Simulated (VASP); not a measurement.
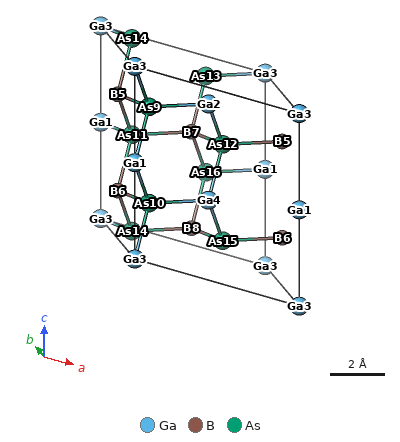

Figure 1. The input geometry (ball-and-stick view of the cell of the calculation, seen slightly off an axis; atoms are numbered from 1 in the order of the input).

# Run report: GaBAs$_{2}$, geometry relaxation (part 1 of 7)

The run: geometry relaxation of GaBAs$_{2}$ (16 atoms in the cell). Method and program: Kohn-Sham DFT of a periodic cell, LDA, VASP PAW LDA potentials, recommended, no spin polarisation (VASP 6.6.1).

INCAR
```
SYSTEM = GaBAs2
PREC = Accurate
ENCUT = 300
EDIFF = 1E-6
ISMEAR = 0
SIGMA = 0.02
LREAL = .False.
LASPH = .True.
NELM = 100
ALGO = Normal
ISIF = 3
LWAVE = .False.
LCHARG = .False.
GGA = CA
IBRION = 2
NSW = 40
EDIFFG = -0.005
KPAR = 2
```

KPOINTS
```
Automatic mesh
0
Gamma
  2 2 2
  0 0 0
```

POSCAR
```
GaBAs2
1.0
    2.6317955300      5.2635910500      2.6317955300
   -2.6317955300     -2.6317955300      5.2635910500
    5.2635910500     -5.2635910500      0.0000000000
Ga B As
4 4 8
Direct
    0.0000000000      0.0000000000      0.5000000000
    0.5000000000      0.2500000000      0.8750000000
    0.0000000000      0.0000000000      0.0000000000
    0.5000000000      0.2500000000      0.3750000000
    0.0000000000      0.5000000000      0.7500000000
    0.0000000000      0.5000000000      0.2500000000
    0.5000000000      0.7500000000      0.6250000000
    0.5000000000      0.7500000000      0.1250000000
    0.1250000000      0.1875000000      0.7812500000
    0.1250000000      0.1875000000      0.2812500000
    0.1250000000      0.6875000000      0.5312500000
    0.6250000000      0.4375000000      0.6562500000
    0.6250000000      0.9375000000      0.9062500000
    0.1250000000      0.6875000000      0.0312500000
    0.6250000000      0.4375000000      0.1562500000
    0.6250000000      0.9375000000      0.4062500000
```

Run as:
```bash
cat potpaw_LDA.64/Ga_d/POTCAR potpaw_LDA.64/B/POTCAR potpaw_LDA.64/As/POTCAR > POTCAR
mpirun -np 8 vasp_std > vasp.out
```

OSZICAR
```
N       E                     dE             d eps       ncg     rms          rms(c)
DAV:   1     0.768825905676E+03    0.76883E+03   -0.31909E+04  1048   0.144E+03
DAV:   2     0.476289927323E+02   -0.72120E+03   -0.69599E+03  1160   0.410E+02
DAV:   3    -0.770458252167E+02   -0.12467E+03   -0.11828E+03  1208   0.139E+02
DAV:   4    -0.857669548784E+02   -0.87211E+01   -0.86167E+01  1336   0.384E+01
DAV:   5    -0.860304608576E+02   -0.26351E+00   -0.26223E+00  1288   0.635E+00    0.989E+00
DAV:   6    -0.845290753551E+02    0.15014E+01   -0.22692E+00  1440   0.113E+01    0.550E+00
DAV:   7    -0.841239246114E+02    0.40515E+00   -0.10289E+00  1184   0.373E+00    0.165E+00
DAV:   8    -0.841022300954E+02    0.21695E-01   -0.15152E-01  1368   0.283E+00    0.453E-01
DAV:   9    -0.841015001881E+02    0.72991E-03   -0.15055E-02  1312   0.147E+00    0.201E-01
DAV:  10    -0.841015728381E+02   -0.72650E-04   -0.45444E-03  1448   0.995E-01    0.566E-02
DAV:  11    -0.841016720715E+02   -0.99233E-04   -0.12701E-03  1328   0.370E-01    0.418E-02
DAV:  12    -0.841017191100E+02   -0.47038E-04   -0.46713E-04  1536   0.253E-01    0.175E-02
DAV:  13    -0.841017248614E+02   -0.57514E-05   -0.98497E-05  1520   0.167E-01    0.588E-03
DAV:  14    -0.841017299068E+02   -0.50454E-05   -0.51728E-05  1272   0.496E-02    0.284E-03
DAV:  15    -0.841017302280E+02   -0.32120E-06   -0.39427E-06   888   0.131E-02
   1 F= -.84101730E+02 E0= -.84101730E+02  d E =-.841017E+02
       N       E                     dE             d eps       ncg     rms          rms(c)
DAV:   1    -0.863862178589E+02   -0.22845E+01   -0.98782E+01  1040   0.351E+01    0.648E+00
DAV:   2    -0.870183156070E+02   -0.63210E+00   -0.10416E+01  1368   0.154E+01    0.236E+00
DAV:   3    -0.869913058856E+02    0.27010E-01   -0.63838E-01  1480   0.356E+00    0.175E+00
DAV:   4    -0.869667964912E+02    0.24509E-01   -0.70754E-02  1464   0.121E+00    0.700E-01
DAV:   5    -0.869630585978E+02    0.37379E-02   -0.12955E-02  1464   0.901E-01    0.133E-01
DAV:   6    -0.869630529270E+02    0.56708E-05   -0.27609E-03  1312   0.645E-01    0.605E-02
DAV:   7    -0.869630609157E+02   -0.79887E-05   -0.68033E-04  1336   0.364E-01    0.290E-02
DAV:   8    -0.869630726164E+02   -0.11701E-04   -0.21219E-04  1384   0.101E-01    0.150E-02
DAV:   9    -0.869630740898E+02   -0.14734E-05   -0.31055E-05  1304   0.792E-02    0.775E-03
DAV:  10    -0.869630743706E+02   -0.28082E-06   -0.67334E-06  1040   0.222E-02
   2 F= -.86963074E+02 E0= -.86963074E+02  d E =-.286134E+01
       N       E                     dE             d eps       ncg     rms          rms(c)
DAV:   1    -0.871868206486E+02   -0.22375E+00   -0.26039E+01  1040   0.183E+01    0.243E+00
DAV:   2    -0.873365419358E+02   -0.14972E+00   -0.25146E+00  1360   0.748E+00    0.944E-01
DAV:   3    -0.873252342241E+02    0.11308E-01   -0.15991E-01  1496   0.186E+00    0.543E-01
DAV:   4    -0.873205584375E+02    0.46758E-02   -0.21034E-02  1392   0.684E-01    0.218E-01
DAV:   5    -0.873196869005E+02    0.87154E-03   -0.26368E-03  1456   0.600E-01    0.578E-02
DAV:   6    -0.873196885921E+02   -0.16916E-05   -0.55382E-04  1320   0.373E-01    0.244E-02
DAV:   7    -0.873196986363E+02   -0.10044E-04   -0.19875E-04  1312   0.133E-01    0.986E-03
DAV:   8    -0.873197005736E+02   -0.19373E-05   -0.40591E-05  1384   0.597E-02    0.544E-03
DAV:   9    -0.873197007092E+02   -0.13560E-06   -0.68671E-06   912   0.510E-02
   3 F= -.87319701E+02 E0= -.87319701E+02  d E =-.321797E+01
       N       E                     dE             d eps       ncg     rms          rms(c)
DAV:   1    -0.883919383053E+02   -0.10722E+01   -0.51896E+01  1336   0.411E+01    0.631E+00
DAV:   2    -0.878135797348E+02    0.57836E+00   -0.52188E+00  1456   0.268E+01    0.265E+00
DAV:   3    -0.876817796128E+02    0.13180E+00   -0.84222E-01  1512   0.431E+00    0.102E+00
DAV:   4    -0.876523095399E+02    0.29470E-01   -0.83813E-02  1448   0.135E+00    0.264E-01
DAV:   5    -0.876499363195E+02    0.23732E-02   -0.46916E-03  1448   0.549E-01    0.101E-01
DAV:   6    -0.876496550707E+02    0.28125E-03   -0.14702E-03  1400   0.471E-01    0.407E-02
DAV:   7    -0.876496570325E+02   -0.19618E-05   -0.32515E-04  1288   0.313E-01    0.195E-02
DAV:   8    -0.876496662622E+02   -0.92297E-05   -0.12718E-04  1448   0.941E-02    0.947E-03
DAV:   9    -0.876496680866E+02   -0.18244E-05   -0.23443E-05   936   0.456E-02    0.527E-03
DAV:  10    -0.876496681916E+02   -0.10495E-06   -0.43350E-06   896   0.409E-02
   4 F= -.87649668E+02 E0= -.87649668E+02  d E =-.329967E+00
       N       E                     dE             d eps       ncg     rms          rms(c)
DAV:   1    -0.876528171310E+02   -0.31490E-02   -0.15635E-01  1472   0.245E+00    0.327E-01
DAV:   2    -0.876511050288E+02    0.17121E-02   -0.12256E-02  1464   0.108E+00    0.145E-01
DAV:   3    -0.876505478808E+02    0.55715E-03   -0.15181E-03  1672   0.279E-01    0.411E-02
DAV:   4    -0.876504970354E+02    0.50845E-04   -0.29681E-04  1264   0.197E-01    0.126E-02
DAV:   5    -0.876504942439E+02    0.27915E-05   -0.46956E-05  1352   0.105E-01    0.580E-03
DAV:   6    -0.876504943541E+02   -0.11026E-06   -0.13716E-05   968   0.462E-02    0.288E-03
DAV:   7    -0.876504947605E+02   -0.40641E-06   -0.55255E-06   864   0.227E-02
   5 F= -.87650495E+02 E0= -.87650495E+02  d E =-.330794E+00
       N       E                     dE             d eps       ncg     rms          rms(c)
DAV:   1    -0.879612127898E+02   -0.31072E+00   -0.19591E+01  1184   0.288E+01    0.360E+00
DAV:   2    -0.878140691073E+02    0.14714E+00   -0.20626E+00  1304   0.125E+01    0.165E+00
DAV:   3    -0.877454186893E+02    0.68650E-01   -0.20711E-01  1632   0.269E+00    0.528E-01
DAV:   4    -0.877375170102E+02    0.79017E-02   -0.28935E-02  1392   0.134E+00    0.128E-01
DAV:   5    -0.877372808072E+02    0.23620E-03   -0.41033E-03  1360   0.839E-01    0.600E-02
DAV:   6    -0.877372286306E+02    0.52177E-04   -0.86010E-04  1432   0.447E-01    0.304E-02
DAV:   7    -0.877372430638E+02   -0.14433E-04   -0.36305E-04  1344   0.147E-01    0.125E-02
DAV:   8    -0.877372451889E+02   -0.21251E-05   -0.60326E-05  1120   0.131E-01    0.373E-03
DAV:   9    -0.877372465064E+02   -0.13176E-05   -0.16071E-05  1248   0.341E-02    0.139E-03
DAV:  10    -0.877372466264E+02   -0.11993E-06   -0.16419E-06   744   0.860E-03
   6 F= -.87737247E+02 E0= -.87737247E+02  d E =-.867519E-01
       N       E                     dE             d eps       ncg     rms          rms(c)
DAV:   1    -0.877511855842E+02   -0.13939E-01   -0.67796E-01  1240   0.500E+00    0.696E-01
DAV:   2    -0.877448579754E+02    0.63276E-02   -0.62305E-02  1336   0.238E+00    0.312E-01
DAV:   3    -0.877424490703E+02    0.24089E-02   -0.71608E-03  1616   0.551E-01    0.105E-01
DAV:   4    -0.877421715371E+02    0.27753E-03   -0.12527E-03  1320   0.372E-01    0.267E-02
DAV:   5    -0.877421651298E+02    0.64073E-05   -0.19124E-04  1296   0.219E-01    0.107E-02
DAV:   6    -0.877421658564E+02   -0.72660E-06   -0.59017E-05  1408   0.909E-02    0.522E-03
DAV:   7    -0.877421667824E+02   -0.92599E-06   -0.17793E-05   912   0.444E-02    0.247E-03
DAV:   8    -0.877421670148E+02   -0.23246E-06   -0.43921E-06   872   0.301E-02
   7 F= -.87742167E+02 E0= -.87742167E+02  d E =-.916723E-01
       N       E                     dE             d eps       ncg     rms          rms(c)
DAV:   1    -0.877556489266E+02   -0.13482E-01   -0.15871E+00  1112   0.537E+00    0.456E-01
DAV:   2    -0.877570542041E+02   -0.14053E-02   -0.60522E-02  1472   0.172E+00    0.234E-01
DAV:   3    -0.877558910421E+02    0.11632E-02   -0.51014E-03  1408   0.583E-01    0.860E-02
DAV:   4    -0.877557691619E+02    0.12188E-03   -0.10967E-03  1296   0.493E-01    0.216E-02
DAV:   5    -0.877557793549E+02   -0.10193E-04   -0.28663E-04  1280   0.238E-01    0.110E-02
DAV:   6    -0.877557870581E+02   -0.77032E-05   -0.11620E-04  1376   0.796E-02    0.588E-03
DAV:   7    -0.877557879266E+02   -0.86852E-06   -0.16998E-05   904   0.564E-02    0.297E-03
DAV:   8    -0.877557880947E+02   -0.16816E-06   -0.40249E-06   832   0.273E-02
   8 F= -.87755788E+02 E0= -.87755788E+02  d E =-.136211E-01
       N       E                     dE             d eps       ncg     rms          rms(c)
DAV:   1    -0.877576617289E+02   -0.18738E-02   -0.42196E-01  1112   0.278E+00    0.235E-01
DAV:   2    -0.877580421978E+02   -0.38047E-03   -0.16266E-02  1480   0.911E-01    0.121E-01
DAV:   3    -0.877577295087E+02    0.31269E-03   -0.13858E-03  1400   0.339E-01    0.438E-02
DAV:   4    -0.877576989959E+02    0.30513E-04   -0.31627E-04  1280   0.277E-01    0.113E-02
DAV:   5    -0.877577020823E+02   -0.30864E-05   -0.83700E-05  1256   0.125E-01    0.581E-03
DAV:   6    -0.877577040591E+02   -0.19768E-05   -0.31349E-05  1120   0.403E-02    0.302E-03
DAV:   7    -0.877577042964E+02   -0.23728E-06   -0.49068E-06   864   0.324E-02
   9 F= -.87757704E+02 E0= -.87757704E+02  d E =-.155373E-01
       N       E                     dE             d eps       ncg     rms          rms(c)
DAV:   1    -0.877619243832E+02   -0.42203E-02   -0.21531E+00  1184   0.547E+00    0.260E-01
DAV:   2    -0.877671774892E+02   -0.52531E-02   -0.65215E-02  1432   0.128E+00    0.142E-01
DAV:   3    -0.877667642447E+02    0.41324E-03   -0.16732E-03  1400   0.384E-01    0.691E-02
DAV:   4    -0.877666653761E+02    0.98869E-04   -0.48170E-04  1216   0.276E-01    0.129E-02
DAV:   5    -0.877666759951E+02   -0.10619E-04   -0.16372E-04  1168   0.173E-01    0.864E-03
DAV:   6    -0.877666793630E+02   -0.33679E-05   -0.49657E-05  1240   0.645E-02    0.526E-03
DAV:   7    -0.877666796908E+02   -0.32779E-06   -0.90060E-06   864   0.483E-02
  10 F= -.87766680E+02 E0= -.87766680E+02  d E =-.897539E-02
       N       E                     dE             d eps       ncg     rms          rms(c)
DAV:   1    -0.877670670189E+02   -0.38766E-03   -0.42425E-01  1184   0.242E+00    0.116E-01
DAV:   2    -0.877679294799E+02   -0.86246E-03   -0.11127E-02  1448   0.544E-01    0.623E-02
DAV:   3    -0.877678467673E+02    0.82713E-04   -0.30996E-04  1384   0.154E-01    0.294E-02
DAV:   4    -0.877678293342E+02    0.17433E-04   -0.89157E-05  1216   0.113E-01    0.548E-03
DAV:   5    -0.877678311659E+02   -0.18317E-05   -0.28831E-05  1168   0.753E-02    0.377E-03
DAV:   6    -0.877678317170E+02   -0.55110E-06   -0.83537E-06   912   0.272E-02
  11 F= -.87767832E+02 E0= -.87767832E+02  d E =-.101274E-01
       N       E                     dE             d eps       ncg     rms          rms(c)
DAV:   1    -0.877718223202E+02   -0.39912E-02   -0.72281E-01  1256   0.355E+00    0.358E-01
DAV:   2    -0.877719012263E+02   -0.78906E-04   -0.33108E-02  1456   0.128E+00    0.185E-01
DAV:   3    -0.877709232076E+02    0.97802E-03   -0.30943E-03  1512   0.316E-01    0.508E-02
DAV:   4    -0.877709117715E+02    0.11436E-04   -0.71028E-04  1176   0.139E-01    0.166E-02
DAV:   5    -0.877709082933E+02    0.34782E-05   -0.42643E-05  1392   0.433E-02    0.781E-03
DAV:   6    -0.877709072286E+02    0.10646E-05   -0.77767E-06  1136   0.383E-02    0.246E-03
DAV:   7    -0.877709073626E+02   -0.13395E-06   -0.25375E-06   832   0.207E-02
  12 F= -.87770907E+02 E0= -.87770907E+02  d E =-.307565E-02
       N       E                     dE             d eps       ncg     rms          rms(c)
DAV:   1    -0.877710232511E+02   -0.11602E-03   -0.25343E-02  1264   0.658E-01    0.670E-02
DAV:   2    -0.877710226531E+02    0.59802E-06   -0.11184E-03  1440   0.236E-01    0.348E-02
DAV:   3    -0.877709882673E+02    0.34386E-04   -0.10887E-04  1544   0.657E-02    0.952E-03
DAV:   4    -0.877709880670E+02    0.20032E-06   -0.26027E-05  1168   0.395E-02    0.326E-03
DAV:   5    -0.877709880288E+02    0.38228E-07   -0.37719E-06   872   0.342E-02
  13 F= -.87770988E+02 E0= -.87770988E+02  d E =-.315631E-02
       N       E                     dE             d eps       ncg     rms          rms(c)
DAV:   1    -0.877719856226E+02   -0.99756E-03   -0.16981E-01  1104   0.181E+00    0.155E-01
DAV:   2    -0.877721146608E+02   -0.12904E-03   -0.70088E-03  1424   0.616E-01    0.766E-02
DAV:   3    -0.877719850835E+02    0.12958E-03   -0.60522E-04  1448   0.162E-01    0.244E-02
DAV:   4    -0.877719756222E+02    0.94613E-05   -0.11843E-04  1232   0.130E-01    0.769E-03
DAV:   5    -0.877719759395E+02   -0.31731E-06   -0.24184E-05  1232   0.683E-02    0.344E-03
DAV:   6    -0.877719761876E+02   -0.24815E-06   -0.65372E-06   888   0.325E-02
  14 F= -.87771976E+02 E0= -.87771976E+02  d E =-.988159E-03
       N       E                     dE             d eps       ncg     rms          rms(c)
DAV:   1    -0.877721643765E+02   -0.18844E-03   -0.49479E-02  1104   0.977E-01    0.839E-02
DAV:   2    -0.877722012472E+02   -0.36871E-04   -0.20407E-03  1424   0.335E-01    0.410E-02
DAV:   3    -0.877721650235E+02    0.36224E-04   -0.18666E-04  1488   0.869E-02    0.132E-02
DAV:   4    -0.877721621697E+02    0.28538E-05   -0.32661E-05  1264   0.675E-02    0.395E-03
DAV:   5    -0.877721622687E+02   -0.99084E-07   -0.64463E-06   912   0.362E-02
  15 F= -.87772162E+02 E0= -.87772162E+02  d E =-.117424E-02
       N       E                     dE             d eps       ncg     rms          rms(c)
DAV:   1    -0.877728315540E+02   -0.66938E-03   -0.10435E-01  1056   0.149E+00    0.131E-01
DAV:   2    -0.877729539841E+02   -0.12243E-03   -0.55200E-03  1320   0.543E-01    0.576E-02
DAV:   3    -0.877729131519E+02    0.40832E-04   -0.57748E-04  1640   0.139E-01    0.264E-02
DAV:   4    -0.877728977898E+02    0.15362E-04   -0.49844E-05  1480   0.885E-02    0.743E-03
DAV:   5    -0.877728971210E+02    0.66882E-06   -0.97005E-06  1168   0.485E-02
  16 F= -.87772897E+02 E0= -.87772897E+02  d E =-.734852E-03
       N       E                     dE             d eps       ncg     rms          rms(c)
DAV:   1    -0.877729653366E+02   -0.67547E-04   -0.10550E-02  1088   0.474E-01    0.422E-02
DAV:   2    -0.877729771950E+02   -0.11858E-04   -0.55149E-04  1320   0.168E-01    0.186E-02
DAV:   3    -0.877729727130E+02    0.44820E-05   -0.57533E-05  1536   0.392E-02    0.855E-03
DAV:   4    -0.877729710252E+02    0.16878E-05   -0.47794E-06  1136   0.185E-02    0.235E-03
DAV:   5    -0.877729709640E+02    0.61171E-07   -0.89445E-07   664   0.149E-02
  17 F= -.87772971E+02 E0= -.87772971E+02  d E =-.808695E-03
       N       E                     dE             d eps       ncg     rms          rms(c)
DAV:   1    -0.877733635301E+02   -0.39250E-03   -0.16499E-01  1104   0.166E+00    0.103E-01
DAV:   2    -0.877736554738E+02   -0.29194E-03   -0.53350E-03  1408   0.484E-01    0.533E-02
DAV:   3    -0.877736057761E+02    0.49698E-04   -0.41386E-04  1496   0.169E-01    0.208E-02
DAV:   4    -0.877735993901E+02    0.63860E-05   -0.74880E-05  1336   0.132E-01    0.610E-03
DAV:   5    -0.877735996079E+02   -0.21777E-06   -0.16959E-05  1224   0.599E-02    0.260E-03
DAV:   6    -0.877735999318E+02   -0.32389E-06   -0.55994E-06   888   0.155E-02
  18 F= -.87773600E+02 E0= -.87773600E+02  d E =-.628968E-03
       N       E                     dE             d eps       ncg     rms          rms(c)
DAV:   1    -0.877736641983E+02   -0.64590E-04   -0.67242E-02  1112   0.107E+00    0.664E-02
DAV:   2    -0.877737861082E+02   -0.12191E-03   -0.22156E-03  1440   0.321E-01    0.342E-02
DAV:   3    -0.877737650593E+02    0.21049E-04   -0.16627E-04  1472   0.117E-01    0.134E-02
DAV:   4    -0.877737624566E+02    0.26027E-05   -0.32942E-05  1304   0.918E-02    0.391E-03
DAV:   5    -0.877737626104E+02   -0.15386E-06   -0.80468E-06  1024   0.415E-02
  19 F= -.87773763E+02 E0= -.87773763E+02  d E =-.791646E-03
       N       E                     dE             d eps       ncg     rms          rms(c)
DAV:   1    -0.877740156776E+02   -0.25322E-03   -0.15888E-01  1320   0.163E+00    0.115E-01
DAV:   2    -0.877741464472E+02   -0.13077E-03   -0.44765E-03  1392   0.449E-01    0.587E-02
DAV:   3    -0.877740759126E+02    0.70535E-04   -0.44891E-04  1568   0.120E-01    0.178E-02
DAV:   4    -0.877740718950E+02    0.40176E-05   -0.65617E-05  1184   0.588E-02    0.516E-03
DAV:   5    -0.877740717101E+02    0.18493E-06   -0.74451E-06  1056   0.413E-02
  20 F= -.87774072E+02 E0= -.87774072E+02  d E =-.309100E-03
       N       E                     dE             d eps       ncg     rms          rms(c)
DAV:   1    -0.877740819869E+02   -0.10092E-04   -0.32543E-03  1312   0.235E-01    0.170E-02
DAV:   2    -0.877740856225E+02   -0.36356E-05   -0.10260E-04  1512   0.713E-02    0.882E-03
DAV:   3    -0.877740836241E+02    0.19984E-05   -0.56811E-06  1032   0.340E-02    0.273E-03
DAV:   4    -0.877740835990E+02    0.25108E-07   -0.28893E-06   856   0.228E-02
  21 F= -.87774084E+02 E0= -.87774084E+02  d E =-.320989E-03
       N       E                     dE             d eps       ncg     rms          rms(c)
```

Time and hardware: the LDA cell relaxation behind this (16 atoms in its input) took 3.9 min on 8 MPI ranks of Intel Xeon Platinum 8488C (Sapphire Rapids). The host was shared with other jobs, which can slow a run.
